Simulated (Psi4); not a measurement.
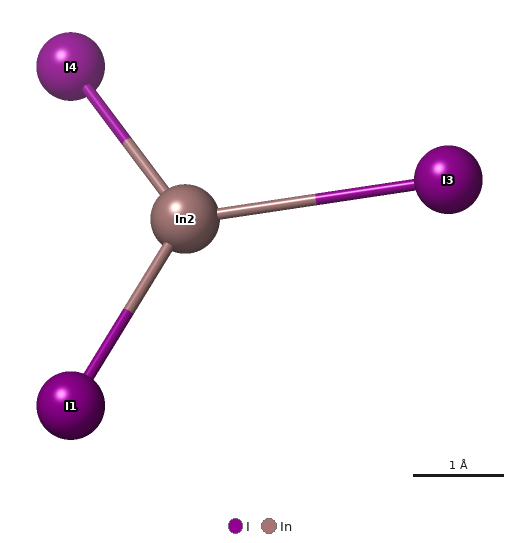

The input geometry (ball-and-stick view, seen at a tilt; atoms are numbered from 1 in the order of the input). Sticks mark near contacts. Bond lengths as drawn: I–In 2.64 to 3.03 Å.

InI3: single-point calculation

InI3, SMILES [I][In]([I])[I], computed with MP2/def2-SVP, RHF, core potentials def2 (Psi4 1.11).

A bond length was changed on purpose from its optimised value.

## Input file (run.py)
```python
import psi4

psi4.set_memory('2200 MB')
psi4.set_num_threads(1)
psi4.core.set_output_file('i3in.out', False)

m = psi4.geometry("""
0 1
I     -0.81997106     1.35564417     5.15898256
In    -0.35305753     0.60829528     0.25340471
I      2.35376727    -4.05527667    -1.69001987
I     -2.23996796     3.91629866    -2.96185090
units au
symmetry c1
""")

psi4.set_options(dict(puream=True, e_convergence=1e-09, d_convergence=1e-08, scf_type='pk', num_frozen_docc=16, mp2_type='conv'))

e_tot = psi4.energy("mp2/def2-SVP")
print(f'total energy {e_tot:.8f} hartree = {e_tot * 27.211386:.5f} eV')
for k, v in sorted(psi4.core.scalar_variables().items()):
    print(f'{k:45s} {v:18.10f}')
```

Command:
```bash
python run.py
```

## What the program printed
```
=> Loading Basis Set <=

    Name: DEF2-SVP
    Role: ORBITAL
    Keyword: BASIS

    !!!  WARNING: ECP capability is in beta. Please check occupations closely.  !!!

         ---------------------------------------------------------
                                   SCF
                              RHF Reference
                        1 Threads,   2098 MiB Core
         ---------------------------------------------------------

  ==> Geometry <==

    Molecular point group: c1
    Full point group: C1

    Geometry (in Bohr), charge = 0, multiplicity = 1:

       Center              X                  Y                   Z               Mass
    ------------   -----------------  -----------------  -----------------  -----------------
         I           -0.557300580008     0.903085580688     4.970385553751   126.904471900000
         IN          -0.090387050008     0.155736690688     0.064807703751   114.903878776000
         I            2.616437749992    -4.507835259312    -1.878616876249   126.904471900000
         I           -1.977297480008     3.463740070688    -3.150447906249   126.904471900000

  Running in c1 symmetry.

  Rotational constants: A =      0.01273  B =      0.01051  C =      0.00576 [cm^-1]
  Rotational constants: A =    381.66972  B =    315.10748  C =    172.60465 [MHz]
  Nuclear repulsion =  509.251284555751170

  Charge       = 0
  Multiplicity = 1
  Electrons    = 96
  Nalpha       = 48
  Nbeta        = 48

  ==> Algorithm <==

  SCF Algorithm Type is PK.
  DIIS enabled.
  MOM disabled.
  Fractional occupation disabled.
  Guess Type is SAD.
  Energy threshold   = 1.00e-09
  Density threshold  = 1.00e-08
  Integral threshold = 1.00e-12

  ==> Primary Basis <==

  Basis Set: DEF2-SVP
    Blend: DEF2-SVP
    Number of shells: 40
    Number of basis functions: 104
    Number of Cartesian functions: 112
    Spherical Harmonics?: true
    Max angular momentum: 2

  Core potential: DEF2-SVP
    Number of shells: 16
    Number of ECP primitives: 105
    Number of ECP core electrons: 112
    Max angular momentum: 3

  ==> Integral Setup <==

  Using in-core PK algorithm.
   Calculation information:
      Number of atoms:                   4
      Number of AO shells:              40
      Number of primitives:             92
      Number of atomic orbitals:       112
      Number of basis functions:       104

      Integral cutoff                 1.00e-12
      Number of threads:                 1

  Performing in-core PK
  Using 29817060 doubles for integral storage.
  We computed 256025 shell quartets total.
  Whereas there are 336610 unique shell quartets.

  ==> DiskJK: Disk-Based J/K Matrices <==

    J tasked:                  Yes
    K tasked:                  Yes
    wK tasked:                  No
    Memory [MiB]:             1573
    Schwarz Cutoff:          1E-12

  Minimum eigenvalue in the overlap matrix is 1.6920514384E-02.
  Reciprocal condition number of the overlap matrix is 4.6535686551E-03.
    Using symmetric orthogonalization.

  ==> Pre-Iterations <==

  SCF Guess: Superposition of Atomic Densities via on-the-fly atomic UHF (no occupation information).

   -------------------------
    Irrep   Nso     Nmo
   -------------------------
     A        104     104
   -------------------------
    Total     104     104
   -------------------------

  ==> Iterations <==

                        Total Energy        Delta E     RMS |[F,P]|

   @RHF iter SAD: -1067.95946356738727   -1.06796e+03   0.00000e+00
   @RHF iter   1: -1079.09396011949275   -1.11345e+01   6.00948e-03 ADIIS/DIIS
   @RHF iter   2: -1079.30831560801039   -2.14355e-01   2.52915e-03 ADIIS/DIIS
   @RHF iter   3: -1079.33214860112116   -2.38330e-02   3.13041e-04 ADIIS/DIIS
   @RHF iter   4: -1079.33282247455372   -6.73873e-04   1.21943e-04 ADIIS/DIIS
   @RHF iter   5: -1079.33296029755570   -1.37823e-04   2.96094e-05 DIIS
   @RHF iter   6: -1079.33297141980097   -1.11222e-05   5.27611e-06 DIIS
   @RHF iter   7: -1079.33297214139475   -7.21594e-07   1.96623e-06 DIIS
   @RHF iter   8: -1079.33297223616933   -9.47746e-08   7.45422e-07 DIIS
   @RHF iter   9: -1079.33297226183572   -2.56664e-08   1.99144e-07 DIIS
   @RHF iter  10: -1079.33297226357195   -1.73623e-09   5.52835e-08 DIIS
   @RHF iter  11: -1079.33297226368745   -1.15506e-10   1.58791e-08 DIIS
   @RHF iter  12: -1079.33297226369950   -1.20508e-11   5.56672e-09 DIIS
  Energy and wave function converged.

  ==> Post-Iterations <==

    Orbital Energies [Eh]
    ---------------------

    Doubly Occupied:

       1A     -7.756685     2A     -7.756681     3A     -7.724896
       4A     -5.610936     5A     -5.610931     6A     -5.602392
       7A     -5.602387     8A     -5.601547     9A     -5.601543
      10A     -5.578901    11A     -5.570320    12A     -5.569870
      13A     -5.482972    14A     -3.741939    15A     -3.737911
      16A     -3.736736    17A     -2.305740    18A     -2.305724
      19A     -2.302417    20A     -2.302399    21A     -2.301536
      22A     -2.301521    23A     -2.292877    24A     -2.292869
      25A     -2.292858    26A     -2.292850    27A     -2.273082
      28A     -2.270059    29A     -2.269587    30A     -2.260694
      31A     -2.260688    32A     -1.129188    33A     -1.125937
      34A     -1.124490    35A     -1.123154    36A     -1.121416
      37A     -0.912798    38A     -0.900331    39A     -0.862453
      40A     -0.540050    41A     -0.439718    42A     -0.423175
      43A     -0.411473    44A     -0.396153    45A     -0.391068
      46A     -0.380325    47A     -0.367379    48A     -0.364827

    Virtual:

      49A     -0.029564    50A      0.008169    51A      0.103302
      52A      0.111039    53A      0.207716    54A      0.242373
      55A      0.245333    56A      0.252104    57A      0.370704
      58A      0.379529    59A      0.391805    60A      0.403509
      61A      0.426298    62A      0.504573    63A      0.513558
      64A      0.556458    65A      0.557879    66A      0.566888
      67A      0.573916    68A      0.582260    69A      0.590139
      70A      0.593028    71A      0.594197    72A      0.596844
      73A      0.605858    74A      0.611552    75A      0.619979
      76A      0.624014    77A      0.626111    78A      0.645627
      79A      0.667354    80A      0.670878    81A      0.686324
      82A      0.748008    83A      0.773317    84A      0.853844
      85A      0.862413    86A      0.962927    87A      1.009742
      88A      1.047802    89A     16.291080    90A     16.778243
      91A     17.081900    92A     19.140225    93A     19.156093
      94A     19.204302    95A     19.225436    96A     19.246456
      97A     19.248112    98A     19.296326    99A     19.338572
     100A     19.471342   101A     56.565523   102A     56.588043
     103A     56.598649   104A     61.575789

    Final Occupation by Irrep:
              A
    DOCC [    48 ]
    NA   [    48 ]
    NB   [    48 ]

  @RHF Final Energy: -1079.33297226369950

   => Energetics <=

    Nuclear Repulsion Energy =            509.2512845557511696
    One-Electron Energy =               -2903.9175432545180229
    Two-Electron Energy =                1315.3332864350672935
    Total Energy =                      -1079.3329722636995029

Computation Completed

Properties will be evaluated at   0.000000,   0.000000,   0.000000 [a0]

Properties computed using the SCF density matrix

 Multipole Moments:

 ------------------------------------------------------------------------------------
     Multipole            Electronic (a.u.)      Nuclear  (a.u.)        Total (a.u.)
 ------------------------------------------------------------------------------------

 L = 1.  Multiply by 2.5417464519 to convert [e a0] to [Debye]
 Dipole X            :         -0.5295041            0.1478642           -0.3816399
 Dipole Y            :          0.9123031           -0.2547697            0.6575334
 Dipole Z            :          0.3799242           -0.1060189            0.2739053
 Magnitude           :                                                    0.8080986

 ------------------------------------------------------------------------------------

	total time  =          5 seconds =       0.08 minutes
 MINTS: Wrapper to libmints.

   Calculation information:
      Number of threads:                 1
      Number of atoms:                   4
      Number of AO shells:              40
      Number of SO shells:              40
      Number of primitives:             92
      Number of atomic orbitals:       112
      Number of basis functions:       104

      Number of irreps:                  1
      Integral cutoff                 1.00e-12
      Number of functions per irrep: [ 104 ]

 OEINTS: Overlap, kinetic, potential, dipole, and quadrupole integrals
         stored in file 35.

      Computing two-electron integrals...done
      Computed 10374212 non-zero two-electron integrals.
        Stored in file 33.

  Module OCC Options:
  ----------------------------------------------------------------------------
  ACTIVE                        => (empty)
  BASIS_RELATIVISTIC            => (empty)
  BENCH                         => (empty)
  CACHELEVEL                    => (empty)
  CCL_ENERGY                    => (empty)
  CC_MAXITER                    => (empty)
  CC_TYPE                       => (empty)
  CEPA_OS_SCALE                 => (empty)
  CEPA_SOS_SCALE                => (empty)
  CEPA_SS_SCALE                 => (empty)
  CEPA_TYPE                     => (empty)
  CI_TYPE                       => (empty)
  CUBEPROP_BASIS_FUNCTIONS      => (empty)
  CUBEPROP_FILEPATH             => (empty)
  CUBEPROP_ISOCONTOUR_THRESHOLD => (empty)
  CUBEPROP_ORBITALS             => (empty)
  CUBEPROP_TASKS                => (empty)
  CUBIC_BASIS_TOLERANCE         => (empty)
  CUBIC_BLOCK_MAX_POINTS        => (empty)
  CUBIC_GRID_OVERAGE            => (empty)
  CUBIC_GRID_SPACING            => (empty)
  CUTOFF                        => (empty)
  DDX                           => (empty)
  DEBUG                         => (empty)
  DERTYPE                       => (empty)
  DF_BASIS_CC                   => (empty)
  DIE_IF_NOT_CONVERGED          => (empty)
  DIIS_MAX_VECS                 => (empty)
  DIIS_MIN_VECS                 => (empty)
  DKH_ORDER                     => (empty)
  DOCC                          => (empty)
  DO_DIIS                       => (empty)
  DO_LEVEL_SHIFT                => (empty)
  DO_SCS                        => (empty)
  DO_SOS                        => (empty)
  E3_SCALE                      => (empty)
  EA_POLES                      => (empty)
  EKT_EA                        => (empty)
  EKT_IP                        => (empty)
  EP_EA_POLES                   => (empty)
  EP_IP_POLES                   => (empty)
  EP_MAXITER                    => (empty)
  EXTERNAL_POTENTIAL_SYMMETRY   => (empty)
  E_CONVERGENCE                 => 1e-09           !
  FREEZE_CORE                   => (empty)
  FREEZE_CORE_POLICY            => (empty)
  FROZEN_DOCC                   => (empty)
  FROZEN_UOCC                   => (empty)
  INTEGRAL_PACKAGE              => (empty)
  IP_POLES                      => (empty)
  LEVEL_SHIFT                   => (empty)
  LITERAL_CFOUR                 => (empty)
  LS_THC_BASIS_TOLERANCE        => (empty)
  LS_THC_DF                     => (empty)
  LS_THC_PRUNING_SCHEME         => (empty)
  LS_THC_RADIAL_POINTS          => (empty)
  LS_THC_SPHERICAL_POINTS       => (empty)
  LS_THC_S_EPSILON              => (empty)
  LS_THC_WEIGHTS_TOLERANCE      => (empty)
  MAT_NUM_COLUMN_PRINT          => (empty)
  MAX_MOGRAD_CONVERGENCE        => (empty)
  MAX_RADIAL_MOMENT             => (empty)
  MBIS_D_CONVERGENCE            => (empty)
  MBIS_MAXITER                  => (empty)
  MBIS_PRUNING_SCHEME           => (empty)
  MBIS_RADIAL_POINTS            => (empty)
  MBIS_SPHERICAL_POINTS         => (empty)
  MOGRAD_DAMPING                => (empty)
  MOLDEN_WITH_VIRTUAL           => (empty)
  MO_MAXITER                    => (empty)
  MO_READ                       => (empty)
  MO_STEP_MAX                   => (empty)
  MO_WRITE                      => (empty)
  MP2_OS_SCALE                  => (empty)
  MP2_SOS_SCALE                 => (empty)
  MP2_SOS_SCALE2                => (empty)
  MP2_SS_SCALE                  => (empty)
  MP2_TYPE                      => CONV            !
  MP_TYPE                       => (empty)
  NAT_ORBS                      => (empty)
  NUM_FROZEN_DOCC               => 16              !
  NUM_FROZEN_UOCC               => (empty)
  NUM_GPUS                      => (empty)
  OCC_ORBS_PRINT                => (empty)
  OEPROP                        => (empty)
  OPT_METHOD                    => (empty)
  ORBITAL_OPTIMIZER_PACKAGE     => (empty)
  ORB_OPT                       => FALSE           !
  ORB_RESP_SOLVER               => (empty)
  ORTH_TYPE                     => (empty)
  OS_SCALE                      => (empty)
  PARENT_SYMMETRY               => (empty)
  PCG_BETA_TYPE                 => (empty)
  PCG_CONVERGENCE               => (empty)
  PCG_MAXITER                   => (empty)
  PCM                           => (empty)
  PE                            => (empty)
  PRINT                         => (empty)
  PRINT_NOONS                   => (empty)
  PROPERTIES                    => (empty)
  PROPERTIES_ORIGIN             => (empty)
  PUREAM                        => TRUE            !
  QC_MODULE                     => (empty)
  RAS1                          => (empty)
  RAS2                          => (empty)
  RAS3                          => (empty)
  RAS4                          => (empty)
  RELATIVISTIC                  => (empty)
  RELAXED                       => (empty)
  REMP_A                        => (empty)
  RESTRICTED_DOCC               => (empty)
  RESTRICTED_UOCC               => (empty)
  RMS_MOGRAD_CONVERGENCE        => (empty)
  R_CONVERGENCE                 => (empty)
  SCF_TYPE                      => PK              !
  SCREENING                     => (empty)
  SCS_TYPE                      => (empty)
  SOCC                          => (empty)
  SOS_TYPE                      => (empty)
  SPIN_SCALE_TYPE               => NONE            !
  SS_SCALE                      => (empty)
  SYMMETRIZE                    => (empty)
  TPDM_ABCD_TYPE                => (empty)
  WFN                           => (empty)
  WFN_TYPE                      => OMP2            !
  WRITER_FILE_LABEL             => (empty)
  ZORA_BASIS_TOLERANCE          => (empty)
  ZORA_NR_DEBUG                 => (empty)
  ZORA_PRUNING_SCHEME           => (empty)
  ZORA_RADIAL_POINTS            => (empty)
  ZORA_SPHERICAL_POINTS         => (empty)

 ==============================================================================
 ==============================================================================
 ==============================================================================

                             MP2

 ==============================================================================
 ==============================================================================
 ==============================================================================

	MO spaces per irreps...

	IRREP   FC    OCC   VIR  FV
	==============================
	   A    16    32    56    0
	==============================

	Memory is   2200 MB
	Cost of iabc is     64 MB
	Cost of abcd is     72 MB
	Switching to the incore algorithm for iabc..
	Switching to the incore algorithm for abcd..

	Computing MP2 energy using SCF MOs (Canonical MP2)...
	==============================================================================
	Nuclear Repulsion Energy (a.u.)    :   509.25128455575117
	SCF Energy (a.u.)                  : -1079.33297226369950
	REF Energy (a.u.)                  : -1079.33297226369950
	Alpha-Alpha Contribution (a.u.)    :    -0.06684136637018
	Alpha-Beta Contribution (a.u.)     :    -0.29159698703287
	Beta-Beta Contribution (a.u.)      :    -0.06684136637018
	Scaled_SS Correlation Energy (a.u.):    -0.04456091091345
	Scaled_OS Correlation Energy (a.u.):    -0.34991638443944
	SCS-MP2 Total Energy (a.u.)        : -1079.72744955905227
	SOS-MP2 Total Energy (a.u.)        : -1079.68288864813894
	SCSN-MP2 Total Energy (a.u.)       : -1079.56825387332265
	SCS-MP2-VDW Total Energy (a.u.)    : -1079.77305777347169
	SOS-PI-MP2 Total Energy (a.u.)     : -1079.74120804554559
	MP2 Correlation Energy (a.u.)      :    -0.42527971977323
	MP2 Total Energy (a.u.)            : -1079.75825198347275
	==============================================================================

	total time  =          3 seconds =       0.05 minutes
```

## Standard output
```
total energy -1079.75825198 hartree = -29381.71858 eV
CURRENT CORRELATION ENERGY                         -0.4252797198
CURRENT ENERGY                                  -1079.7582519835
CURRENT REFERENCE ENERGY                        -1079.3329722637
DD SOLVATION ENERGY                                 0.0000000000
HF KINETIC ENERGY                                 414.6512887514
HF POTENTIAL ENERGY                             -1493.9842610151
HF TOTAL ENERGY                                 -1079.3329722637
HF VIRIAL RATIO                                     3.6029895518
MP2 CORRELATION ENERGY                             -0.4252797198
MP2 DOUBLES ENERGY                                 -0.4252797198
MP2 OPPOSITE-SPIN CORRELATION ENERGY               -0.2915969870
MP2 SAME-SPIN CORRELATION ENERGY                   -0.1336827327
MP2 SINGLES ENERGY                                  0.0000000000
MP2 TOTAL ENERGY                                -1079.7582519835
NUCLEAR REPULSION ENERGY                          509.2512845558
ONE-ELECTRON ENERGY                             -2903.9175432545
PCM POLARIZATION ENERGY                             0.0000000000
PE ENERGY                                           0.0000000000
SCF ITERATION ENERGY                            -1079.3329722637
SCF ITERATIONS                                     12.0000000000
SCF TOTAL ENERGY                                -1079.3329722637
SCS(N)-MP2 CORRELATION ENERGY                      -0.2352816096
SCS(N)-MP2 TOTAL ENERGY                         -1079.5682538733
SCS-MP2 CORRELATION ENERGY                         -0.3944772954
SCS-MP2 TOTAL ENERGY                            -1079.7274495591
SCS-MP2-VDW CORRELATION ENERGY                     -0.4400855098
SCS-MP2-VDW TOTAL ENERGY                        -1079.7730577735
SOS-MP2 CORRELATION ENERGY                         -0.3499163844
SOS-MP2 TOTAL ENERGY                            -1079.6828886481
SOS-PI-MP2 CORRELATION ENERGY                      -0.4082357818
SOS-PI-MP2 TOTAL ENERGY                         -1079.7412080455
TWO-ELECTRON ENERGY                              1315.3332864351
```

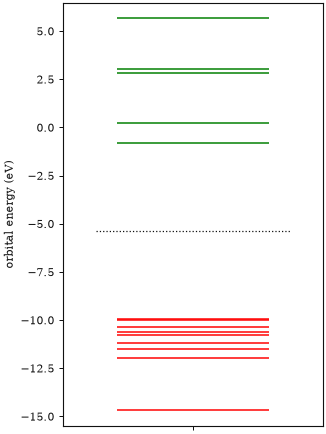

Orbital energies near the frontier (SCF reference); the dotted line parts filled from empty levels, and levels within 0.02 eV of each other stand side by side. Highest filled −9.93 eV, lowest empty −0.80 eV, 9.13 eV apart.

## Summary

- outcome: converged
- total energy: −1079.758252 hartree
- SCF energy: −1079.332972 hartree
- MP2 energy: −1079.758252 hartree
- correlation energy: −0.425280 hartree
- basis functions: 104
- HOMO of the SCF reference: −9.93 eV
- LUMO of the SCF reference: −0.80 eV
- hardware: 1 thread of AMD EPYC (Zen 3), 24 GiB of memory available, shared host
- wall time: 12 s
- peak memory: 0.69 GiB
